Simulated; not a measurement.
# A thicker film of LiBr (110) from two thinner ones

In a field along its normal an insulating film takes a dipole p. Written as a length, p/(ε₀AE), it should grow by 1 − 1/ε for each ångström added.

**Method.** Plane waves with PAW datasets (the program's set soft_2), PBEsol; rocksalt films relaxed at a bulk in-plane lattice constant near the measured one, then held in weak fields of both signs with a dipole correction (A is the cell's area, E the outer field).

| run | distance between the outer atoms (Å) | p/(ε₀AE) (Å) |
| --- | --- | --- |
| 5 units | 7.633 | 7.296 |
| 8 units | 13.376 | 11.371 |
| 12 units | 20.947 | ? |

Q: Estimate the withheld value from the rows shown.

Two rows fix a line: slope = (11.371 − 7.296) / (13.376 − 7.633) = 0.7096, intercept 1.8795. That slope means ε = 1/(1 − 0.7096) = 3.44. At 20.947 it gives 0.7096 × 20.947 + 1.8795 = 16.743 Å, beyond the rows fitted. Rounding of the rows alone allows about ±0.003 Å there; two rows can't show whether the line holds.

The run itself gives 16.797 Å: a miss of +0.054 Å, or 0.3 % of the value. The length is met to within 1 %, though ε is more sensitive than the length: the two thickest films give ε = 3.53.

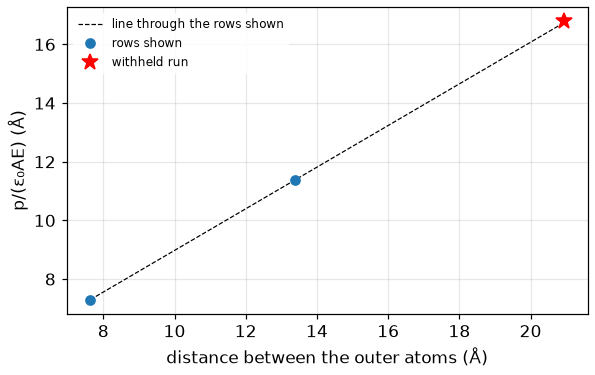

The fit and the withheld run.

**Limits.** This is the electronic response alone. A unit is one step of the cut along the normal (a plane, a pair of planes or a cell), and the layers relax along it, away from their bulk spacing where the functional's lattice constant differs from the one held.

Measured cost of this study's runs, whether or not they are used above (PBEsol, LiBr, k-mesh 8×6×1, cutoff 420 eV), all on 4 threads of Arm Neoverse V1, shared host:

| run | atoms | runs | wall time |
| --- | --- | --- | --- |
| relaxation of atoms | 10 | 3 | 42 to 45 s each |
| SCF | 10 | 3 | 13 to 15 s each |
| relaxation of atoms | 16 | 1 | 1.9 min |
| SCF | 16 | 3 | 29 to 34 s each |
| relaxation of atoms | 24 | 3 | 2.7 to 4.2 min each |
| SCF and DOS | 24 | 1 | 70 s |
| SCF | 24 | 2 | 77 s each |
